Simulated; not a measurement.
Geometry relaxation, with input and output: F (part 1 of 2)

- system: F (P6₃/mmc, 2 atoms in the cell)
- method: DFT, PBEsol, plane waves, PAW, no spin polarisation

Figures and captions count atoms from 1; the log counts them from 0 in places.

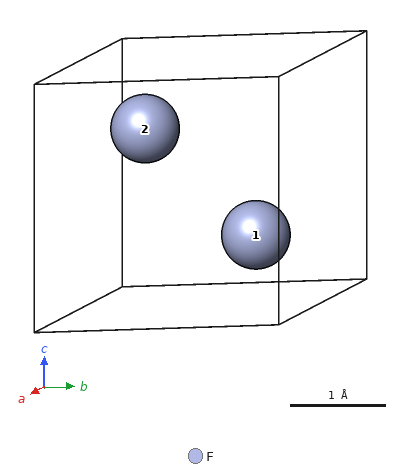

Fig. 1: The input geometry (ball-and-stick view of the cell of the calculation, seen slightly off an axis; atoms are numbered from 1 in the order of the input). An atom can appear more than once, as a periodic image.

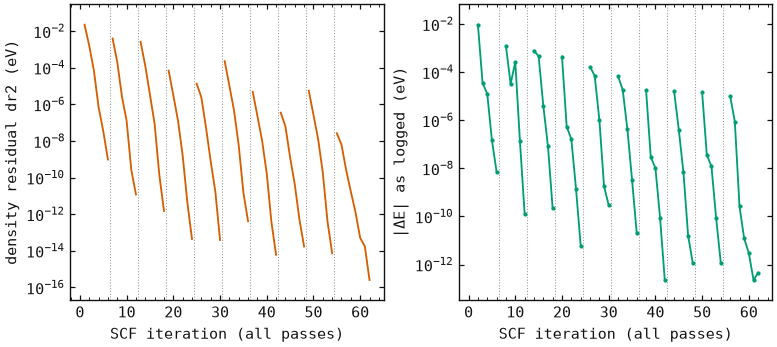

Fig. 2: Convergence of the self-consistent field: density residual dr2 and size of the energy change against the SCF iteration. The dotted lines part the SCF passes of the relaxation: geometry steps, rejected trials and re-solves on a re-selected basis. The 10 passes take 6 to 8 iterations each, 62 in all.

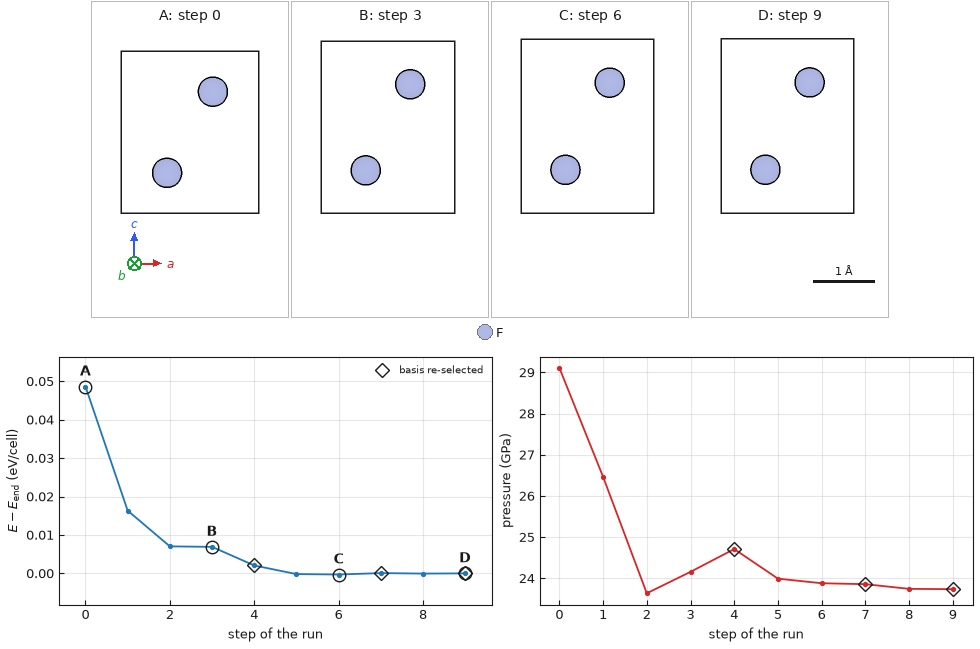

Fig. 3: Frames of the relaxation (ball-and-stick view of the cell of the calculation, along the b axis) above the curves, on which the letters mark them (the first geometry is step 0 here and step 1 in the log).

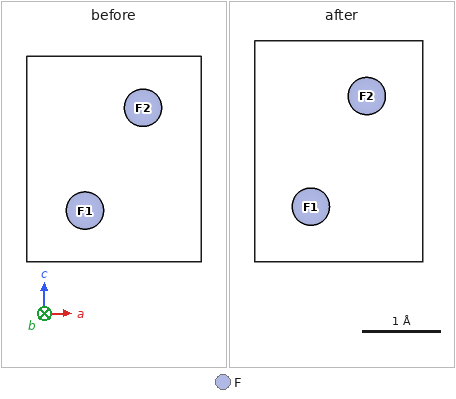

Fig. 4: Before (left) and after (right) the relaxation, at one scale (ball-and-stick view of the cell of the calculation, along the b axis). Over 6 geometry steps the energy falls by 48.7 meV per cell of the calculation. All forces vanish by symmetry, so only the cell relaxes. The pressure goes from 29.11 to 23.74 GPa. 2 further SCFs at an unchanged geometry re-selected the plane-wave basis for the new cell. The atoms keep their places relative to the cell (all moves are under 0.005 Å). The drawn cell changes at constant volume: a = b 2.607 → 2.513 Å (−3.6 %), c 2.665 → 2.868 Å (+7.6 %). The space group stays P6_3/mmc (No. 194). The energy change given includes the shifts at the re-selections in mid-walk, which come without any move. A last SCF at the same geometry on a re-selected plane-wave basis shifts the energy by +0.1 meV per cell of the calculation. (Atoms are counted from 1 in the order of the input.)

The input that produced these results follows, with the program's output.

**Input**
```yaml
crystal:
  lattice:
    - [2.6069928547, 0.0, 0.0]
    - [-1.3034964274, 2.2577220396, 0.0]
    - [0.0, 0.0, 2.6653165548]
  atoms:
    - { symbol: F, position: [0.3333333333, 0.6666666667, 0.25] }
    - { symbol: F, position: [0.6666666667, 0.3333333333, 0.75] }
kpoints:
  mp_grid: { grid: [18, 18, 10] }
scf:
  occupations: { method: fermi_dirac, width: 0.1 }
hamiltonian:
  xc: pbesol
  pseudopotentials: { kind: paw }
output:
  forces: true
  stress: true
relax:
  f_tol: 0.005
  max_steps: 30
  cell: { stress_tol: 0.11, fix: [volume] }
accuracy: low
```

Launched with:
```bash
dft run input.yaml --threads 1 --pin off --max-ram 2048MiB --backend cpu --events-out ev --progress --plain --runs-dir out
```

**What the program printed**
```
The last accepted step is kept in [file] (removed where the run ends without a failure and the disk answers)
Engine: dft, aarch64-unknown-linux-gnu
Pseudopotentials: kind: paw
Pseudopotential: F, paw, valence charge 7, recommended cutoff 420 eV (normal), F.paw
Functional definition: PBEsol
  exchange = pbesol_x
  correlation = pbesol_c
Crystal: 2 atoms, lattice volume = 15.688 Å³
Basis set: ecut = 420 eV, 315 PW (Γ), exchange–correlation on 36×36×36 points (8 copies of the dense FFT grid, shifted against one another)
Bands: 11, of which v1, the nominal top of the filled ones, is band 7 counted from 1 (6 counted from 0)
Symmetry: 24 space group operations
Space group: P63/mmc (ITA 194), of the structure as read, at distance tolerance 2.5e-5 Å
k-points: 222 of 3240
Non-local potential: F, projectors of the file, l = 0: 2, l = 1: 2, l = 2: 1
PAW form: soft (Blöchl's): semilocal exchange-correlation on the pseudo side does not see the compensation charge
PAW frozen core: F, regenerated for the run's functional, and the local potential with it (the file was generated under x = pbe(κ = 0.804, μ = 0.2195149727645171), c = pbe(β = 0.06672455060314922))
PAW one-centre angular grid: F, 110 points (default); XC on 64 Gauss nodes
Initial density: superposition of atomic densities (neutral atoms: chi_scale 0, normalization atom), corrected by the library's trained network
Initial wavefunctions: pseudopotential atomic-orbital guess
Functional: x = pbesol(κ = 0.804, μ = 0.12345679012345678), c = pbesol(β = 0.046)
SCF iter   1: F=—  HF=-1593.351765 eV  |F-HF|=—  |Δ(HF+E_count)|=         —  Δρ=1.67e-2  dr2=2.24e-2  ethr=1.77e-3  ⟨swp⟩=4.9  Hψ=12671  notcnv=0
preconditioner: auto → LDOS  [metal: Δε(μ)=0.004 eV  Ē_g=24.403 eV  σ=0.100 eV  W_gap=0.01  n_scr=2 (ndim 8)  ℏωp=35.1 eV  f_vac=0.013  D(μ)=2.65/eV (n_scr^D=52)  β→1.0]
SCF iter   2: F=—  HF=-1593.342315 eV  |F-HF|=—  |Δ(HF+E_count)|=   9.45e-3  Δρ=6.20e-3  dr2=1.58e-3  ethr=1.60e-4  ⟨swp⟩=2.6  Hψ=6526  notcnv=0
preconditioner: auto → none  [metal: Δε(μ)=0.004 eV  Ē_g=24.487 eV  σ=0.100 eV  W_gap=0.01  n_scr=2 (ndim 8)  ℏωp=35.1 eV  f_vac=0.009  D(μ)=2.68/eV (n_scr^D=52)  β→0.5]
SCF iter   3: F=—  HF=-1593.342351 eV  |F-HF|=—  |Δ(HF+E_count)|=   3.53e-5  Δρ=1.10e-3  dr2=7.01e-5  ethr=1.13e-5  ⟨swp⟩=2.2  Hψ=3766  notcnv=0
SCF iter   4: F=—  HF=-1593.342338 eV  |F-HF|=—  |Δ(HF+E_count)|=   1.24e-5  Δρ=1.39e-4  dr2=7.09e-7  ethr=5.01e-7  ⟨swp⟩=2.2  Hψ=4048  notcnv=0
iter 5 did not close the SCF: its close was put off for the readings that it lacked (scf_convergence_deferred on its scf_iter line)
SCF iter   5: F=-1593.342338 eV  HF=-1593.342338 eV  |F-HF|=2.14e-8  |Δ(HF+E_count)|=   1.47e-7  Δρ=2.42e-5  dr2=3.46e-8  ethr=5.07e-9  ⟨swp⟩=2.3  Hψ=4029  notcnv=0
SCF iter   6: F=-1593.342338 eV  HF=-1593.342338 eV  |F-HF|=6.98e-10  |Δ(HF+E_count)|=   7.17e-9  Δρ=3.62e-6  dr2=9.72e-10  ethr=2.47e-10  ⟨swp⟩=1.9  Hψ=7753  notcnv=0
SCF 1 converged in 6 iterations: F = -1593.342338 eV  dr2 = 9.72e-10
  greatest PAW one-centre occupation: 0.948 electrons in one spin orbital (limit 2), on the F atom at site 1 (counted from 0), in its partial waves of l = 0
relax step   1: F+E_penalty+E_count = -1593.34233821 eV  Δ(F+E_penalty+E_count) = +0.000e0 eV  max|allowed force component| = 1.388e-17 eV/Å  Δτ_max = 0.0000 Å  P = +29.112 GPa  Ω = 15.688 Å³  fix = [volume]  reactions: volume +29.112 GPa  (6 SCF iters, dr2 threshold 1.00e-7 eV, accepted)
Basis set: ecut = 420 eV, 327 PW (Γ), exchange–correlation on 36×36×36 points (8 copies of the dense FFT grid, shifted against one another)
Initial density: handed on by an earlier stage of this run
Initial wavefunctions: those handed on with the density
iter 1 solved again at ethr=2.80e-5 eV; its pass at ethr=3.10e-3 eV (dr2=3.92e-3 eV) is discarded
SCF iter   1: F=—  HF=-1593.376173 eV  |F-HF|=—  |Δ(HF+E_count)|=         —  Δρ=1.17e-2  dr2=3.97e-3  ethr=2.80e-5  ⟨swp⟩=1.0  Hψ=18244  notcnv=0
preconditioner: auto → none  [metal: Δε(μ)=0.015 eV  Ē_g=24.496 eV  σ=0.100 eV  W_gap=0.04  n_scr=2 (ndim 8)  ℏωp=35.1 eV  f_vac=0.004  D(μ)=2.69/eV (n_scr^D=52)]
SCF iter   2: F=—  HF=-1593.374928 eV  |F-HF|=—  |Δ(HF+E_count)|=   1.24e-3  Δρ=3.01e-3  dr2=2.05e-4  ethr=2.80e-5  ⟨swp⟩=1.8  Hψ=3293  notcnv=0
SCF iter   3: F=—  HF=-1593.374896 eV  |F-HF|=—  |Δ(HF+E_count)|=   3.24e-5  Δρ=4.09e-4  dr2=2.66e-6  ethr=1.46e-6  ⟨swp⟩=1.2  Hψ=2640  notcnv=0
SCF iter   4: F=—  HF=-1593.374633 eV  |F-HF|=—  |Δ(HF+E_count)|=   2.63e-4  Δρ=8.61e-5  dr2=1.26e-7  ethr=1.43e-9  ⟨swp⟩=2.6  Hψ=8759  notcnv=0
iter 5 did not close the SCF: its close was put off for the readings that it lacked (scf_convergence_deferred on its scf_iter line)
SCF iter   5: F=-1593.374633 eV  HF=-1593.374633 eV  |F-HF|=3.73e-11  |Δ(HF+E_count)|=   1.32e-7  Δρ=2.97e-6  dr2=2.72e-10  ethr=9.03e-10  ⟨swp⟩=1.4  Hψ=2694  notcnv=0
SCF iter   6: F=-1593.374633 eV  HF=-1593.374633 eV  |F-HF|=1.14e-12  |Δ(HF+E_count)|=  1.29e-10  Δρ=5.46e-7  dr2=1.20e-11  ethr=1.95e-12  ⟨swp⟩=1.0  Hψ=7373  notcnv=0
SCF 2 converged in 6 iterations: F = -1593.374633 eV  dr2 = 1.20e-11
relax step   2: F+E_penalty+E_count = -1593.37463335 eV  Δ(F+E_penalty+E_count) = -3.230e-2 eV  max|allowed force component| = 1.128e-17 eV/Å  Δτ_max = 0.0000 Å  P = +26.466 GPa  Ω = 15.688 Å³  energy of the carried Pulay correction = +1.269e-3 eV  fix = [volume]  reactions: volume +26.466 GPa  (6 SCF iters, dr2 threshold 2.00e-7 eV, accepted)
Basis set: ecut = 420 eV, 303 PW (Γ), exchange–correlation on 36×36×36 points (8 copies of the dense FFT grid, shifted against one another)
iter 1 solved again at ethr=1.90e-5 eV; its pass at ethr=3.10e-3 eV (dr2=2.66e-3 eV) is discarded
SCF iter   1: F=—  HF=-1593.385183 eV  |F-HF|=—  |Δ(HF+E_count)|=         —  Δρ=9.05e-3  dr2=2.61e-3  ethr=1.90e-5  ⟨swp⟩=1.0  Hψ=18145  notcnv=0
preconditioner: auto → none  [metal: Δε(μ)=0.015 eV  Ē_g=24.534 eV  σ=0.100 eV  W_gap=0.04  n_scr=2 (ndim 8)  ℏωp=35.1 eV  f_vac=0.001  D(μ)=2.74/eV (n_scr^D=52)]
SCF iter   2: F=—  HF=-1593.384391 eV  |F-HF|=—  |Δ(HF+E_count)|=   7.92e-4  Δρ=2.42e-3  dr2=1.24e-4  ethr=1.86e-5  ⟨swp⟩=2.1  Hψ=3921  notcnv=0
SCF iter   3: F=—  HF=-1593.383935 eV  |F-HF|=—  |Δ(HF+E_count)|=   4.57e-4  Δρ=4.71e-4  dr2=3.35e-6  ethr=8.83e-7  ⟨swp⟩=2.0  Hψ=3767  notcnv=0
iter 4 did not close the SCF: its close was put off for the readings that it lacked (scf_convergence_deferred on its scf_iter line)
SCF iter   4: F=-1593.383939 eV  HF=-1593.383939 eV  |F-HF|=7.19e-8  |Δ(HF+E_count)|=   4.00e-6  Δρ=6.97e-5  dr2=8.41e-8  ethr=2.39e-8  ⟨swp⟩=1.0  Hψ=2449  notcnv=0
iter 5 did not close the SCF: its close was put off for the readings that it lacked (scf_convergence_deferred on its scf_iter line)
SCF iter   5: F=-1593.383939 eV  HF=-1593.383939 eV  |F-HF|=1.94e-10  |Δ(HF+E_count)|=   8.14e-8  Δρ=1.99e-6  dr2=1.42e-10  ethr=6.01e-10  ⟨swp⟩=2.0  Hψ=3907  notcnv=0
SCF iter   6: F=-1593.383939 eV  HF=-1593.383939 eV  |F-HF|=9.09e-13  |Δ(HF+E_count)|=  2.15e-10  Δρ=1.63e-7  dr2=1.50e-12  ethr=1.01e-12  ⟨swp⟩=1.0  Hψ=7243  notcnv=0
SCF 3 converged in 6 iterations: F = -1593.383939 eV  dr2 = 1.50e-12
relax step   3: F+E_penalty+E_count = -1593.38393863 eV  Δ(F+E_penalty+E_count) = -9.305e-3 eV  max|allowed force component| = 9.252e-18 eV/Å  Δτ_max = 0.0000 Å  P = +23.636 GPa  Ω = 15.688 Å³  energy of the carried Pulay correction = +2.522e-3 eV  fix = [volume]  reactions: volume +23.636 GPa  (6 SCF iters, dr2 threshold 2.00e-7 eV, accepted)
iter 1 solved again at ethr=3.25e-7 eV; its pass at ethr=3.10e-3 eV (dr2=4.55e-5 eV) is discarded
SCF iter   1: F=—  HF=-1593.384510 eV  |F-HF|=—  |Δ(HF+E_count)|=         —  Δρ=1.43e-3  dr2=6.99e-5  ethr=3.25e-7  ⟨swp⟩=2.1  Hψ=17465  notcnv=0
preconditioner: auto → none  [metal: Δε(μ)=0.023 eV  Ē_g=24.577 eV  σ=0.100 eV  W_gap=0.06  n_scr=2 (ndim 8)  ℏωp=35.1 eV  f_vac=0.001  D(μ)=2.77/eV (n_scr^D=52)]
SCF iter   2: F=—  HF=-1593.384063 eV  |F-HF|=—  |Δ(HF+E_count)|=   4.47e-4  Δρ=3.97e-4  dr2=3.12e-6  ethr=3.25e-7  ⟨swp⟩=2.3  Hψ=3872  notcnv=0
iter 3 did not close the SCF: its close was put off for the readings that it lacked (scf_convergence_deferred on its scf_iter line)
SCF iter   3: F=-1593.384064 eV  HF=-1593.384063 eV  |F-HF|=1.62e-7  |Δ(HF+E_count)|=   5.45e-7  Δρ=9.53e-5  dr2=1.30e-7  ethr=2.23e-8  ⟨swp⟩=2.0  Hψ=3998  notcnv=0
iter 4 did not close the SCF: its close was put off for the readings that it lacked (scf_convergence_deferred on its scf_iter line)
SCF iter   4: F=-1593.384064 eV  HF=-1593.384064 eV  |F-HF|=1.20e-9  |Δ(HF+E_count)|=   1.64e-7  Δρ=9.61e-6  dr2=1.63e-9  ethr=9.28e-10  ⟨swp⟩=1.0  Hψ=2442  notcnv=0
iter 5 did not close the SCF: its close was put off for the readings that it lacked (scf_convergence_deferred on its scf_iter line)
SCF iter   5: F=-1593.384064 eV  HF=-1593.384064 eV  |F-HF|=4.77e-12  |Δ(HF+E_count)|=   1.41e-9  Δρ=3.64e-7  dr2=4.46e-12  ethr=1.16e-11  ⟨swp⟩=2.0  Hψ=3941  notcnv=0
SCF iter   6: F=-1593.384064 eV  HF=-1593.384064 eV  |F-HF|=2.27e-13  |Δ(HF+E_count)|=  6.14e-12  Δρ=3.36e-8  dr2=4.45e-14  ethr=1.00e-12  ⟨swp⟩=1.0  Hψ=5772  notcnv=0
SCF 4 converged in 6 iterations: F = -1593.384064 eV  dr2 = 4.45e-14
relax step   4: F+E_penalty+E_count = -1593.38406356 eV  Δ(F+E_penalty+E_count) = -1.249e-4 eV  max|allowed force component| = 2.371e-17 eV/Å  Δτ_max = 0.0000 Å  P = +24.157 GPa  Ω = 15.688 Å³  energy of the carried Pulay correction = +2.297e-3 eV  fix = [volume]  reactions: volume +24.157 GPa  (6 SCF iters, dr2 threshold 2.00e-7 eV, accepted)
Basis set: ecut = 420 eV, 303 PW (Γ), exchange–correlation on 36×36×40 points (8 copies of the dense FFT grid, shifted against one another)
Initial wavefunctions: pseudopotential atomic-orbital guess (no wavefunctions were taken with the density)
iter 1 solved again at ethr=4.74e-7 eV; its pass at ethr=3.10e-3 eV (dr2=6.63e-5 eV) is discarded
SCF iter   1: F=—  HF=-1593.388674 eV  |F-HF|=—  |Δ(HF+E_count)|=         —  Δρ=1.11e-3  dr2=1.35e-5  ethr=4.74e-7  ⟨swp⟩=2.1  Hψ=18270  notcnv=0
preconditioner: auto → none  [metal: Δε(μ)=0.022 eV  Ē_g=24.574 eV  σ=0.100 eV  W_gap=0.06  n_scr=2 (ndim 8)  ℏωp=35.1 eV  f_vac=0.001  D(μ)=2.77/eV (n_scr^D=52)]
SCF iter   2: F=—  HF=-1593.388840 eV  |F-HF|=—  |Δ(HF+E_count)|=   1.67e-4  Δρ=5.43e-4  dr2=2.42e-6  ethr=9.63e-8  ⟨swp⟩=2.0  Hψ=3886  notcnv=0
SCF iter   3: F=—  HF=-1593.388912 eV  |F-HF|=—  |Δ(HF+E_count)|=   7.11e-5  Δρ=7.07e-5  dr2=5.33e-8  ethr=1.73e-8  ⟨swp⟩=2.2  Hψ=3827  notcnv=0
SCF iter   4: F=—  HF=-1593.388913 eV  |F-HF|=—  |Δ(HF+E_count)|=   1.04e-6  Δρ=4.67e-6  dr2=7.79e-10  ethr=3.80e-10  ⟨swp⟩=2.0  Hψ=4031  notcnv=0
iter 5 did not close the SCF: its close was put off for the readings that it lacked (scf_convergence_deferred on its scf_iter line)
SCF iter   5: F=-1593.388913 eV  HF=-1593.388913 eV  |F-HF|=2.90e-10  |Δ(HF+E_count)|=   1.80e-9  Δρ=9.61e-7  dr2=1.68e-11  ethr=5.56e-12  ⟨swp⟩=2.4  Hψ=3919  notcnv=0
SCF iter   6: F=-1593.388913 eV  HF=-1593.388913 eV  |F-HF|=4.55e-13  |Δ(HF+E_count)|=  2.92e-10  Δρ=3.39e-8  dr2=3.92e-14  ethr=1.00e-12  ⟨swp⟩=2.0  Hψ=7355  notcnv=0
SCF 5 converged in 6 iterations: F = -1593.388913 eV  dr2 = 3.92e-14
relax step   5: F+E_penalty+E_count = -1593.38891263 eV  Δ(F+E_penalty+E_count) = -4.849e-3 eV  max|allowed force component| = 2.313e-17 eV/Å  Δτ_max = 0.0000 Å  P = +24.710 GPa  Ω = 15.688 Å³  fix = [volume]  reactions: volume +24.710 GPa  stress off target by 1.92e0 GPa on what of the cell is left free  SCF on the basis re-selected at this cell (its energy is not comparable with the rows above)  (6 SCF iters)
basis re-selected at this cell: Δ(F+E_penalty+E_count) = -4.849e-3 eV, ΔP = +0.553 GPa vs the last step (what re-selecting the basis moved, of the pressure what is left beyond the Pulay correction that the steps carried, after the strain that the cell walked since its last selection, with what the two solves' SCF thresholds leave and, on support functions, any second-order correction that the steps lacked; it is no measure of the basis error at this ecutwfc). The dense FFT grid was sized anew with the basis: this SCF ran on 18×18×20 points, the steps before it on 18×18×18, so part of this shift can come from that change (see relax.cell in the input reference). This SCF's stress stands 1.92e0 GPa from its target on what of the cell is left free (relax.cell.stress_tol is 1.10e-1 GPa) and its largest allowed force component is 2.31e-17 eV/Å (relax.f_tol is 5.00e-3 eV/Å): not within both, so this SCF does not close the relaxation
iter 1 solved again at ethr=2.03e-6 eV; its pass at ethr=3.10e-3 eV (dr2=2.84e-4 eV) is discarded
```

The run behind this (2 atoms in its input) took 21 s of wall time on one thread of Arm Neoverse V1, with a peak memory of 0.29 GiB. The host was shared, and the program was a development build.
